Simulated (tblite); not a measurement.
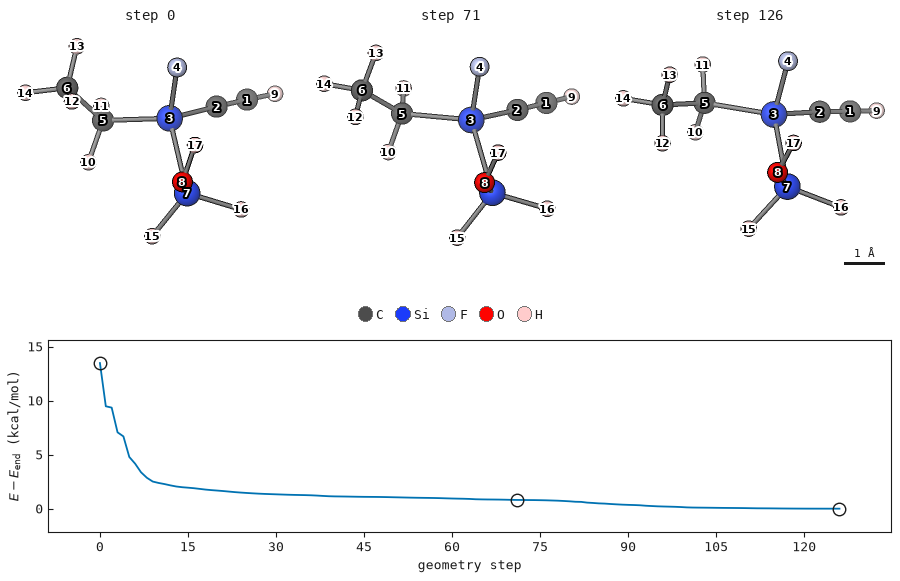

Frames of a relaxation of C4H9FOSi2, marked on the history of the run. The picture is a ball-and-stick view, seen from a free direction.

Level of theory: GFN2-xTB geometry optimisation, gas phase (tblite). 

> What happens along the run?

After 126 geometry steps the energy has fallen by 13.5 kcal/mol. The largest moves after the best rigid fit, 1.18 Å, are those of H12 and H13. By element the largest moves are H 1.18 Å, F 0.50 Å, C 0.46 Å, O 0.27 Å, Si 0.22 Å. Some distances before and after: Si3–Si7 2.219 → 2.305 Å, Si7–O8 1.696 → 1.626 Å, Si3–C5 1.839 → 1.908 Å, Si3–F4 1.701 → 1.640 Å. Bond angles that change, for instance: Si7–O8–H17 108.9° → 123.0°, O8–Si7–H15 112.5° → 100.3°, F4–Si3–C5 112.4° → 104.9°. Among other motions, groups turn about Si3–C5 by about 50°. From step 0 to 71: H12 moves most (0.61 Å), energy −12.7 kcal/mol. From step 71 to 126: H atoms move most (0.73 Å), energy −0.81 kcal/mol.

Cost: the GFN2-xTB geometry optimisation behind this (17 atoms in its input) took 1 s of wall time on one thread of Arm Neoverse V1, with a peak memory of 0.17 GiB. The host was shared with other jobs, which can slow a run.
